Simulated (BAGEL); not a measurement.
# [BCOF2]+ (SMILES [O+]#CB(F)F) at HF/3-21G (density fitting with qzvpp-jkfit)

What is the vertical singlet–triplet gap of [BCOF2]+ at HF/3-21G (density fitting with qzvpp-jkfit)? 

The calculation is run with BAGEL 1.2.2.

3 further runs of the same task are left out: 2 that didn't finish, 1 set aside as unsound or not needed.

### 1 The molecule

[BCOF2]+ has 5 atoms, charge +1, and is taken as a singlet. As SMILES, `[O+]#CB(F)F`. The shape is that of a GFN2-xTB optimisation.

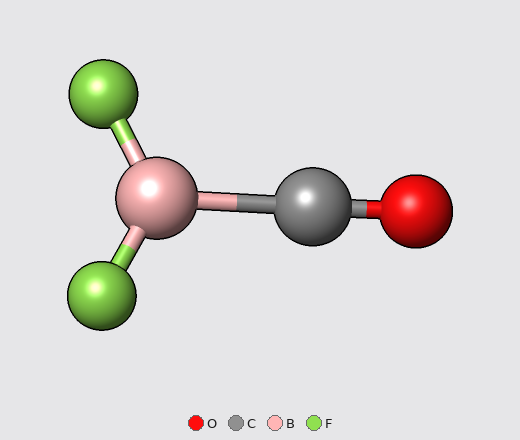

The structure, seen from a chosen angle (oxygen red, carbon grey, boron pink, fluorine green).

### 2 A single-point energy at HF/3-21G (density fitting with qzvpp-jkfit)

Contents of input.json:

```json
{ "bagel": [

{
  "title": "molecule",
  "basis": "3-21g",
  "df_basis": "qzvpp-jkfit",
  "angstrom": true,
  "geometry": [
    { "atom": "O", "xyz": [       0.938200,      -1.316780,       1.346110 ] },
    { "atom": "C", "xyz": [       0.445030,      -0.634620,       0.641090 ] },
    { "atom": "B", "xyz": [      -0.290580,       0.407260,      -0.418110 ] },
    { "atom": "F", "xyz": [      -1.345400,      -0.004890,      -0.999910 ] },
    { "atom": "F", "xyz": [       0.252750,       1.549030,      -0.569190 ] }
  ]
},

{
  "title": "hf",
  "charge": 1
},

{
  "title": "print",
  "file": "orbitals.molden",
  "orbitals": true
}

]}
```

Command:

```sh
$ BAGEL_NUM_THREADS=1 BAGEL input.json > input.out
```

The program printed:

```text
* using 1 threads per process

  ===============================================================
  ===============================================================

  *** Geometry ***

  { "atom" : "O", "xyz" : [      1.772941,     -2.488354,      2.543779 ] },
  { "atom" : "C", "xyz" : [      0.840985,     -1.199258,      1.211485 ] },
  { "atom" : "B", "xyz" : [     -0.549117,      0.769610,     -0.790113 ] },
  { "atom" : "F", "xyz" : [     -2.542438,     -0.009241,     -1.889556 ] },
  { "atom" : "F", "xyz" : [      0.477628,      2.927242,     -1.075613 ] },

  Number of auxiliary basis functions:      381

  Since a DF basis is specified, we compute 2- and 3-index integrals:
    o Being stored without compression. Storage requirement is 0.006 GB

  Number of basis functions:       45
  Number of electrons      :       37

    * METHOD: MOLECULE                             0.18

  *** RHF ***

  === Nuclear Repulsion ===
   141.1179752817

      * DIIS with orbital gradients will be used.

  === RHF iteration (3-21g) ===
      0       -333.99920542          0.04032051           0.03
      1       -334.10475804          0.03662402           0.03
      2       -334.25103541          0.00411019           0.03
      3       -334.25310189          0.00155423           0.04
      4       -334.25346459          0.00018236           0.04
      5       -334.25347586          0.00005138           0.04
      6       -334.25347675          0.00001544           0.04
      7       -334.25347686          0.00000735           0.03
      8       -334.25347689          0.00000328           0.02
      9       -334.25347690          0.00000113           0.02
     10       -334.25347690          0.00000033           0.04
     11       -334.25347690          0.00000007           0.02
     12       -334.25347690          0.00000002           0.02
     13       -334.25347690          0.00000001           0.02
    * SCF iteration converged.

    * Permanent dipole moment:
           (   -0.526941,     0.759290,    -0.756858) a.u.

    * METHOD: HF                                   0.58

    * METHOD: PRINT                                0.00

  ===============================================================
```

Run time: 1.1 s. Hardware: 1 thread of Intel Xeon Platinum 8488C (Sapphire Rapids), shared host.

### 3 The triplet, same level

Contents of job.json:

```json
{ "bagel" : [

{
  "title" : "molecule",
  "basis" : "3-21g",
  "df_basis" : "qzvpp-jkfit",
  "angstrom" : true,
  "geometry" : [
    { "atom" : "O", "xyz" : [       0.938200,      -1.316780,       1.346110 ] },
    { "atom" : "C", "xyz" : [       0.445030,      -0.634620,       0.641090 ] },
    { "atom" : "B", "xyz" : [      -0.290580,       0.407260,      -0.418110 ] },
    { "atom" : "F", "xyz" : [      -1.345400,      -0.004890,      -0.999910 ] },
    { "atom" : "F", "xyz" : [       0.252750,       1.549030,      -0.569190 ] }
  ]
},

{
  "title" : "uhf",
  "charge" : 1,
  "nopen" : 2
},

{
  "title" : "print",
  "file" : "orbitals.molden",
  "orbitals" : true
}

]}
```

Command:

```sh
$ BAGEL_NUM_THREADS=1 BAGEL job.json > job.out
```

The program printed:

```text
* using 1 threads per process

  ===============================================================
  ===============================================================

  *** Geometry ***

  { "atom" : "O", "xyz" : [      1.772941,     -2.488354,      2.543779 ] },
  { "atom" : "C", "xyz" : [      0.840985,     -1.199258,      1.211485 ] },
  { "atom" : "B", "xyz" : [     -0.549117,      0.769610,     -0.790113 ] },
  { "atom" : "F", "xyz" : [     -2.542438,     -0.009241,     -1.889556 ] },
  { "atom" : "F", "xyz" : [      0.477628,      2.927242,     -1.075613 ] },

  Number of auxiliary basis functions:      381

  Since a DF basis is specified, we compute 2- and 3-index integrals:
    o Being stored without compression. Storage requirement is 0.006 GB

  Number of basis functions:       45
  Number of electrons      :       37

    * METHOD: MOLECULE                             0.15

  *** Open-shell HF ***

  === Nuclear Repulsion ===
   141.1179752817

      * DIIS with orbital gradients will be used.

  === UHF iteration (3-21g) ===
      0       -333.68681723          0.06818535           0.06
      1       -333.79565903          0.06037299           0.04
      2       -333.83182401          0.05191190           0.04
      3       -333.91716874          0.00397913           0.04
      4       -333.91914479          0.00293261           0.04
      5       -333.92077689          0.00226141           0.05
      6       -333.92375950          0.00176086           0.04
      7       -333.92613481          0.00116377           0.04
      8       -333.92749439          0.00084895           0.04
      9       -333.92806965          0.00059669           0.04
     10       -333.92815314          0.00082766           0.04
     11       -333.92842184          0.00029564           0.04
     12       -333.92864066          0.00018073           0.04
     13       -333.92875953          0.00011367           0.06
     14       -333.92878606          0.00010704           0.06
     15       -333.92880242          0.00009707           0.05
     16       -333.92883740          0.00008959           0.04
     17       -333.92885241          0.00008655           0.05
     18       -333.92885730          0.00008832           0.05
     19       -333.92885274          0.00008554           0.04
     20       -333.92884541          0.00007483           0.04
     21       -333.92885438          0.00006822           0.04
     22       -333.92885710          0.00006377           0.06
     23       -333.92886852          0.00005795           0.05
     24       -333.92887866          0.00005861           0.06
     25       -333.92887901          0.00005784           0.05
     26       -333.92887643          0.00005211           0.04
     27       -333.92887456          0.00004537           0.04
     28       -333.92887448          0.00003329           0.04
     29       -333.92887362          0.00002344           0.04
     30       -333.92887420          0.00001511           0.04
     31       -333.92887397          0.00001029           0.04
     32       -333.92887421          0.00001042           0.04
     33       -333.92887425          0.00000740           0.04
     34       -333.92887426          0.00000425           0.04
     35       -333.92887427          0.00000307           0.04
     36       -333.92887428          0.00000218           0.04
     37       -333.92887429          0.00000169           0.04
     38       -333.92887430          0.00000108           0.04
     39       -333.92887430          0.00000062           0.05
     40       -333.92887430          0.00000044           0.05
     41       -333.92887430          0.00000029           0.04
     42       -333.92887430          0.00000021           0.06
     43       -333.92887430          0.00000010           0.06
     44       -333.92887430          0.00000007           0.05
     45       -333.92887430          0.00000007           0.06
     46       -333.92887430          0.00000005           0.06
     47       -333.92887430          0.00000004           0.05
     48       -333.92887430          0.00000003           0.06
     49       -333.92887430          0.00000002           0.06
     50       -333.92887430          0.00000001           0.06
     51       -333.92887430          0.00000001           0.06
    * SCF iteration converged.

    * S^2 (UHF) is 2.0980

    * Permanent dipole moment:
           (    0.200235,    -0.257650,     0.282719) a.u.

    * METHOD: UHF                                  2.60

    * METHOD: PRINT                                0.01

  ===============================================================
```

Wall time 3.3 s (1 thread of Intel Xeon Platinum 8488C (Sapphire Rapids), shared host).

### 4 What came out

Level: HF/3-21G (density fitting with qzvpp-jkfit).

```
                                        quantity          value
                           singlet: total energy  -334.25348 Eh
                            singlet: HOMO energy      -24.85 eV
                            singlet: LUMO energy       -6.41 eV
                          singlet: HOMO–LUMO gap       18.44 eV
                           triplet: total energy  -333.92887 Eh
                                   triplet: ⟨S²⟩          2.098
vertical energy of the triplet above the singlet       8.833 eV
```

**Reading.** At this shape the triplet lies 8.83 eV (204 kcal/mol) above the singlet.
